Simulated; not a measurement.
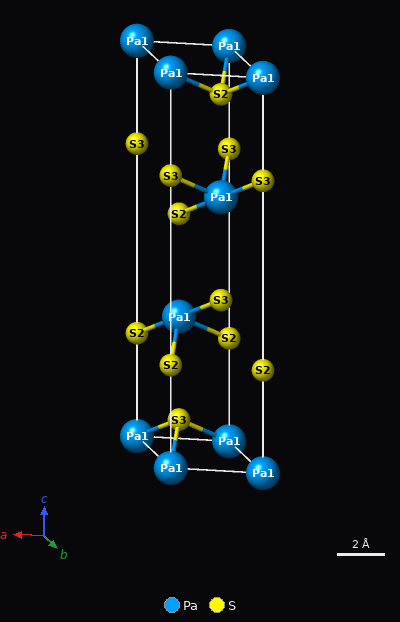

Figure 1. The structure as given in the input (ball-and-stick view of the cell 3 times as large as that of the calculation, set on its symmetry axes, seen at an oblique angle; atoms are numbered from 1 in the order of the input). Near neighbours in the crystal (not all of them lie inside the picture): Pa has 6 S at 2.69 Å; S has 3 Pa at 2.69 Å.

**Run report: PaS2, geometry relaxation (part 1 of 3)**

PaS2 (3 atoms in the cell), computed with DFT LDA+U, scalar-relativistic, plane waves, PAW, Ueff = 3.5 eV on Pa f, spin-polarised.

The structure was built on a prototype by a generator; it need not be a known phase. It belongs to a series of runs on one base structure; here: volume 28.994 Å³/atom. Figures and captions count atoms from 1; the log counts them from 0 in places.

### Input
```yaml
crystal:
  lattice:
    - [2.0220618024, 1.1674372507, 6.1411999071]
    - [-2.0220605738, 1.1674372152, 6.1412005869]
    - [5.835e-07, -2.3348755164, 6.1411999062]
  atoms:
    - { symbol: Pa, position: [0.0, 0.0, 0.0], spin: 0.99 }
    - { symbol: S, position: [0.2602997961, 0.2602998273, 0.2602997961] }
    - { symbol: S, position: [0.7397002039, 0.7397001727, 0.7397002039] }
basis:
  ecutwfc: 420
  ecutrho_ratio: 4
kpoints:
  mp_grid: { grid: [6, 6, 6] }
hamiltonian:
  xc: lda
  hubbard:
    sites:
      - { species: Pa, l: f, u_eff: 3.5, starting_ns: start.occupation_matrices }
    ns_hold: { iters: 6 }
scf:
  occupations: { method: gaussian, width: 0.05 }
  lower_state_search: "off"
output:
  forces: true
  stress: true
  eigenvalues: true
  populations: true
magnetization:
  spin_polarized: true
relax:
  f_tol: 0.04
  max_steps: 40
  cell: { stress_tol: 0.4, fix: [volume] }
```

Command:
```bash
dft run input.yaml --threads 2 --pin off --max-ram 3072MiB --backend cpu --events-out ev --progress --plain --runs-dir out
```

### The program's output
```
Warning: the atoms were moved onto the symmetric positions of the space group found under crystal.symmetry.tolerance 1.0e-5 (fractional; no operation is sought that the atoms, as they stand in a round, miss by more than twice it, and no atom is moved by as much as it), and the run uses the moved positions. Before a round's move an operation carried an atom to 1.26e-7 Å from where it should land, the largest such distance. Atom 1 (counting from 0) moved farthest, by 7.28e-8 Å; the longest move in fractions of the cell, of whichever atom, is 2.5e-3 of the tolerance, in 1 round. To run the atoms as typed, lower crystal.symmetry.tolerance until the operations that they miss are no longer found, or set crystal.symmetry.detect: false (a key that needs symmetry detection or time reversal refuses this as the deck is read). The positions used, in the order of the run's atom list: position: [0.0, 0.0, 0.0]; position: [0.2602998065, 0.2602998065, 0.2602998065]; position: [0.7397001935, 0.7397001935, 0.7397001935]; The lattice was moved too: crystal.lattice misses the space group found at crystal.symmetry.tolerance 1.0e-5 in a digit that the deck types, which is why this is a warning: making the lattice exact moves one of its numbers by a whole unit of that number's last typed decimal, or more. The operation that it misses by the most changes a squared length by the fraction 1.44e-7. The run uses the lattice that is a stretch of the typed one, with no rotation, onto the one that keeps every operation to a double's rounding (on a very oblique basis the stretch itself rounds by more); the deck's lattice vector that moved farthest moved by 2.64e-7 Å. To run the lattice as typed, set crystal.symmetry.detect: false, as for the atoms. crystal.lattice made exact, in Å and degrees: [[2.0220620165427508, 1.1674371033012563, 6.141199954090696], [-2.022060380180732, 1.1674371033336244, 6.141200492875662], [8.181529425363659e-7, -2.334875628258727, 6.141199953233543]]. Pasted over the deck's crystal.lattice, beside positions in fractional coordinates, it runs the same cell (given as lengths and angles, that cell in the form's own orientation, a rigid turn of the misfit's size from the one run here, for which a checkpoint.post_process_only pass over this run's state can be refused: where this run relaxes nothing, give such a pass this deck's own crystal.lattice, as typed; behind a relaxation, as crystal.lattice, the state's own cell, identity.cell in its checkpoint.json), and a matrix so pasted ends this notice, except on a very skew basis of the lattice, where the rounding of the pasted numbers themselves can read as a misfit: the cell is then moved again, and that move is told again. The lattice as run is in this notice's lattice.as_run_ang field (Run.prep()["deck_notices"] in Python, the deck_notice line of an events file, deck_notices of dft run --dry-run=json, or deck_notices in record.json in the deck's checkpoint.write directory).
Warning: crystal.symmetry: narrowed to the stabiliser of the occupation matrices — unitary ops 12 → 4; lowered by the specified shell (site 0, l: f); largest admitted image defect 2.6e-11, smallest excluded 3.3e-6 — at a rounding scale rather than a splitting's, so precision (not physics) most likely lowered the group: (i) a fixed point transcribed at too few decimals — re-emit the block at full precision (to 7 decimals or more, rounded to nearest) from a symmetrised source (a converged report's `n_mat` / `n_mat_spinor`) (of a frozen-density pass: in the run whose state it reads); (ii) an ideal-frame block (an integer orbital projector, an idealised texture) on a cell whose axes stand turned off the Cartesian frame, by the skew part of `crystal.lattice` components quoted to fewer than ~8 significant digits (a pasted vc-relax cell, a converted CIF) or by a rigid turn of the whole cell — no re-emission of the block helps: idealise the lattice (type its vectors, and each `position_ang` with them, on the ideal axes at full precision, or, with the positions in fractional coordinates, give it by lengths and angles where the standard orientation, in which the cell is then laid, is the block's frame; more digits alone cure only the first) (of a frozen-density pass: in the run whose state it reads); (iii) or the lowering is deliberate and this small, and then it is physics — the group the occupation matrices admit
basis.fft_grid_basis auto: the FFT boxes are laid along the combinations [[1, 0, -1], [0, 1, -1], [0, 0, 1]] of the cell's own vectors, 4.044, 4.044 and 6.570 Å long. The dense box has 30×30×45 points. Along the cell's own vectors, as sized, it would have 45×45×45, 2.25 times as many. Of the 12 symmetry operations that the crystal satisfies within crystal.symmetry.tolerance (time reversal apart; of a slab, those that keep its plane) the dense box along the cell's own vectors carries 12, and the one as laid loses 8 of those. basis.fft_grid_basis: typed keeps the cell's own vectors: state it where this run's energies or levels are differenced outside the engine with another run's, or held beside a run that keeps those vectors.
Pa: projections on atomic orbitals take those of the free atom [Xe 4f14 5d10] 5f2 6s2 6p6 6d1 7s2, of charge +0.00 (hamiltonian.pseudopotentials.projection_atoms); the dataset's partial waves leave at most 6.5e-5 of an orbital's norm unspanned inside its sphere
S: projections on atomic orbitals take those of the free atom [Ne] 3s2 3p4, of charge +0.00 (hamiltonian.pseudopotentials.projection_atoms); the dataset's partial waves leave at most 1.6e-7 of an orbital's norm unspanned inside its sphere
hamiltonian.hubbard.sites[].starting_ns: atoms 0 take their starting occupation matrices from start.occupation_matrices, whose run converged (SHA-256 )
band count auto-derived: 22, from the close of a first SCF at 17 (N_el = 25.0; filled up to band 13; 17 by the electrons, moments and atoms)
Engine: dft, aarch64-unknown-linux-gnu
Pseudopotentials: kind: paw
Pseudopotential: Pa, paw, valence charge 13, recommended cutoff 420 eV (normal), Pa.paw
Pseudopotential: S, paw, valence charge 6, recommended cutoff 420 eV (normal), S.paw
Functional definition: SPW92
  exchange = slater_x
  correlation = pw_c
Crystal: 3 atoms, lattice volume = 86.983 Å³
Basis set: ecut = 420 eV, 1689 PW (Γ), FFT grids on a1−a3, a2−a3, a3
Bands: 17, of which v1, the nominal top of the filled ones, is band 13 counted from 1 (12 counted from 0)
Symmetry: 4 space group operations
k-points: 68 of 216
Non-local potential: Pa, projectors of the file, l = 0: 3, l = 1: 2, l = 2: 2, l = 3: 3
Non-local potential: S, projectors of the file, l = 0: 2, l = 1: 2, l = 2: 2
PAW form: soft (Blöchl's): semilocal exchange-correlation on the pseudo side does not see the compensation charge
PAW frozen core: Pa, regenerated for the run's functional, and the local potential with it (the file was generated under x = pbe(κ = 0.804, μ = 0.2195149727645171), c = pbe(β = 0.06672455060314922))
PAW frozen core: S, regenerated for the run's functional, and the local potential with it (the file was generated under x = pbe(κ = 0.804, μ = 0.2195149727645171), c = pbe(β = 0.06672455060314922))
PAW one-centre angular grid: Pa, 590 points (default); XC on 64 Gauss nodes
PAW one-centre angular grid: S, 110 points (default); XC on 64 Gauss nodes
Initial density: superposition of atomic densities (chi_scale 0.1, normalization cell, long waves kept (reshape's long-wave potential 0.01 eV rms))
Starting moments: Σ|m| = 0.99 μB on 1 of 3 sites
Initial wavefunctions: pseudopotential atomic-orbital guess
Functional: x = slater, c = lda
SCF iter   1: F=—  HF=-15021.147774 eV  |F-HF|=—  |Δ(HF+E_count)|=         —  Δρ=2.93e-2 (↑2.93e-2 ↓2.47e-2)  dr2=2.38e0  dr2_m=2.64e-1  M=1.000 μB ∫|m|=1.093 μB  β_m=1.00  ethr=3.10e-3  ⟨swp⟩=5.8  Hψ=11576  notcnv=0
preconditioner: auto → none  [insulator: Δε(μ)=1.926 eV  Ē_g=10.876 eV  σ=0.050 eV  W_gap=1.00  n_scr=16 (ndim 8)  ℏωp=19.1 eV  f_vac=0.034  D(μ)=0.00/eV (n_scr^D=0)  ε∞_Penn≈4.1]
SCF iter   2: F=—  HF=-15020.515129 eV  |F-HF|=—  |Δ(HF+E_count)|=   6.33e-1  Δρ=1.20e-2 (↑1.20e-2 ↓1.02e-2)  dr2=3.14e-1  dr2_m=2.20e-3  M=1.000 μB ∫|m|=1.103 μB  β_m=1.00  ethr=3.10e-3  ⟨swp⟩=2.4  Hψ=4922  notcnv=0  defer=68
SCF iter   3: F=—  HF=-15020.474995 eV  |F-HF|=—  |Δ(HF+E_count)|=   4.01e-2  Δρ=6.83e-3 (↑6.83e-3 ↓5.66e-3)  dr2=5.91e-2  dr2_m=6.81e-4  M=1.000 μB ∫|m|=1.116 μB  β_m=1.00  ethr=1.25e-3  ⟨swp⟩=2.0  Hψ=3825  notcnv=0  defer=68
SCF iter   4: F=—  HF=-15020.485240 eV  |F-HF|=—  |Δ(HF+E_count)|=   1.02e-2  Δρ=3.80e-3 (↑3.80e-3 ↓3.21e-3)  dr2=1.73e-2  dr2_m=1.63e-4  M=1.000 μB ∫|m|=1.116 μB  β_m=1.00  ethr=2.37e-4  ⟨swp⟩=2.9  Hψ=3762  notcnv=0  defer=68
SCF iter   5: F=—  HF=-15020.491780 eV  |F-HF|=—  |Δ(HF+E_count)|=   6.54e-3  Δρ=5.78e-4 (↑5.78e-4 ↓4.69e-4)  dr2=5.73e-4  dr2_m=7.09e-6  M=1.000 μB ∫|m|=1.118 μB  β_m=0.30  ethr=6.91e-5  ⟨swp⟩=2.8  Hψ=3745  notcnv=0  defer=68
Mixer restart at iter 5: flushing history
spin-set hold released at iteration 5 (site moments contracting): the magnetisation degrees of freedom join the quasi-Newton model from the next iteration; the mixer history was flushed
SCF iter   6: F=—  HF=-15020.497755 eV  |F-HF|=—  |Δ(HF+E_count)|=   5.97e-3  Δρ=3.58e-4 (↑3.58e-4 ↓2.95e-4)  dr2=1.60e-4  dr2_m=4.76e-6  M=1.000 μB ∫|m|=1.119 μB  β_m=0.65  ethr=2.29e-6  ⟨swp⟩=2.5  Hψ=3889  notcnv=0  defer=68
SCF iter   7: F=—  HF=-15020.503789 eV  |F-HF|=—  |Δ(HF+E_count)|=   6.03e-3  Δρ=1.18e-4 (↑1.18e-4 ↓1.13e-4)  dr2=1.16e-4  dr2_m=8.70e-7  M=1.000 μB ∫|m|=1.121 μB  β_m=0.65  ethr=6.40e-7  ⟨swp⟩=2.0  Hψ=4117  notcnv=0  defer=68
Mixer restart at iter 7: flushing history
SCF iter   8: F=—  HF=-15020.503905 eV  |F-HF|=—  |Δ(HF+E_count)|=         —  Δρ=3.37e-5 (↑3.05e-5 ↓3.37e-5)  dr2=8.52e-6  dr2_m=2.57e-7  M=1.000 μB ∫|m|=1.121 μB  β_m=0.65  ethr=4.62e-7  ⟨swp⟩=2.0  Hψ=3131  notcnv=0  defer=68
SCF iter   9: F=—  HF=-15020.503984 eV  |F-HF|=—  |Δ(HF+E_count)|=   7.97e-5  Δρ=7.53e-5 (↑7.53e-5 ↓5.36e-5)  dr2=4.33e-5  dr2_m=1.54e-7  M=1.000 μB ∫|m|=1.121 μB  β_m=0.73  ethr=3.41e-8  ⟨swp⟩=2.0  Hψ=3879  notcnv=0  defer=67
SCF iter  10: F=—  HF=-15020.504017 eV  |F-HF|=—  |Δ(HF+E_count)|=   3.30e-5  Δρ=1.22e-4 (↑1.22e-4 ↓9.84e-5)  dr2=1.35e-4  dr2_m=2.65e-7  M=1.000 μB ∫|m|=1.121 μB  β_m=0.53  ethr=3.41e-8  ⟨swp⟩=3.2  Hψ=4798  notcnv=0  defer=67  recentre
SCF iter  11: F=—  HF=-15020.503989 eV  |F-HF|=—  |Δ(HF+E_count)|=   2.81e-5  Δρ=6.15e-6 (↑6.15e-6 ↓5.63e-6)  dr2=3.75e-8  dr2_m=1.71e-8  M=1.000 μB ∫|m|=1.121 μB  β_m=0.64  ethr=4.00e-10  ⟨swp⟩=8.4  Hψ=14799  notcnv=0
SCF iter  12: F=-15020.503989 eV  HF=-15020.503989 eV  |F-HF|=4.45e-8  |Δ(HF+E_count)|=   1.17e-7  Δρ=5.10e-6 (↑5.10e-6 ↓2.08e-6)  dr2=1.54e-8  dr2_m=7.98e-9  M=1.000 μB ∫|m|=1.121 μB  ethr=1.50e-10  ⟨swp⟩=4.0  Hψ=7360  notcnv=0
SCF 1, on 17 bands, converged in 12 iterations: F = -15020.503989 eV; the run's SCF on all bands comes behind
  greatest PAW one-centre occupation: 0.986 electrons in one spin orbital (limit 2), on the Pa atom at site 0 (counted from 0), in its partial waves of l = 0
Bands: 22, of which v1, the nominal top of the filled ones, is band 13 counted from 1 (12 counted from 0)
Initial density: handed on by an earlier stage of this run
Starting moments: Σ|m| = 0.99 μB on 1 of 3 sites; this step starts from the density that it was given
iter 1 solved again at ethr=1.77e-7 eV; its pass at ethr=3.10e-3 eV (dr2=4.43e-5 eV) is discarded
SCF iter   1: F=—  HF=-15020.503989 eV  |F-HF|=—  |Δ(HF+E_count)|=         —  Δρ=5.07e-6 (↑5.07e-6 ↓2.08e-6)  dr2=1.35e-8  dr2_m=7.82e-9  M=1.000 μB ∫|m|=1.121 μB  β_m=0.30  ethr=1.77e-7  ⟨swp⟩=3.2  Hψ=23318  notcnv=0
eigensolver tolerance schedule: the retry pair's looser diagonalisation over-reported the residual by 3285.27 of it (diagonalisation noise at 0.23 of the residual, at the tolerance the schedule requests for it); recorded, not acted on — ethr = c·dr2/N_el stays at c = 1.0e-1
preconditioner: auto → none  [insulator: Δε(μ)=1.798 eV  Ē_g=11.400 eV  σ=0.050 eV  W_gap=1.00  n_scr=16 (ndim 8)  ℏωp=19.1 eV  f_vac=0.064  D(μ)=0.00/eV (n_scr^D=0)  ε∞_Penn≈3.8]
iter 2 did not close the SCF: its close was put off for a magnetic moment that had not settled (scf_convergence_deferred on its scf_iter line)
SCF iter   2: F=-15020.503990 eV  HF=-15020.503989 eV  |F-HF|=4.41e-8  |Δ(HF+E_count)|=   1.22e-8  Δρ=4.54e-6 (↑4.54e-6 ↓1.63e-6)  dr2=5.60e-9  dr2_m=6.71e-9  M=1.000 μB ∫|m|=1.121 μB  β_m=0.65  ethr=5.39e-11  ⟨swp⟩=7.4  Hψ=13254  notcnv=0
iter 3 did not close the SCF: its close was put off for a magnetic moment that had not settled (scf_convergence_deferred on its scf_iter line)
SCF iter   3: F=-15020.503990 eV  HF=-15020.503990 eV  |F-HF|=7.87e-9  |Δ(HF+E_count)|=   1.43e-7  Δρ=3.32e-6 (↑3.32e-6 ↓1.27e-6)  dr2=1.10e-8  dr2_m=2.39e-9  M=1.000 μB ∫|m|=1.121 μB  β_m=0.70  ethr=2.24e-11  ⟨swp⟩=2.0  Hψ=9011  notcnv=0
SCF iter   4: F=-15020.503990 eV  HF=-15020.503990 eV  |F-HF|=9.30e-9  |Δ(HF+E_count)|=   6.35e-8  Δρ=1.61e-6 (↑1.61e-6 ↓8.85e-7)  dr2=1.21e-8  dr2_m=5.40e-10  M=1.000 μB ∫|m|=1.121 μB  ethr=2.24e-11  ⟨swp⟩=2.0  Hψ=9312  notcnv=0
SCF 2 converged in 4 iterations: F = -15020.503990 eV  dr2 = 1.21e-8
relax step   1: F+E_penalty+E_count = -15020.50398967 eV  Δ(F+E_penalty+E_count) = +0.000e0 eV  max|allowed force component| = 5.210e-1 eV/Å  Δτ_max = 0.0000 Å  P = +3.156 GPa  Ω = 86.983 Å³  fix = [volume]  reactions: volume +3.156 GPa  (16 SCF iters, dr2 threshold 1.00e-7 eV, accepted)
Basis set: ecut = 420 eV, 1705 PW (Γ), FFT grids on a1−a3, a2−a3, a3
Initial wavefunctions: those handed on with the density
iter 1 solved again at ethr=1.01e-3 eV; its pass at ethr=3.10e-3 eV (dr2=2.54e-1 eV) is discarded
```

Time and hardware: the LDA+U fixed-volume relaxation behind this (3 atoms in its input) took 84 s of wall time on 2 threads of Arm Neoverse V1, with a peak memory of 0.62 GiB. The host was shared with other jobs. The program was a development build.
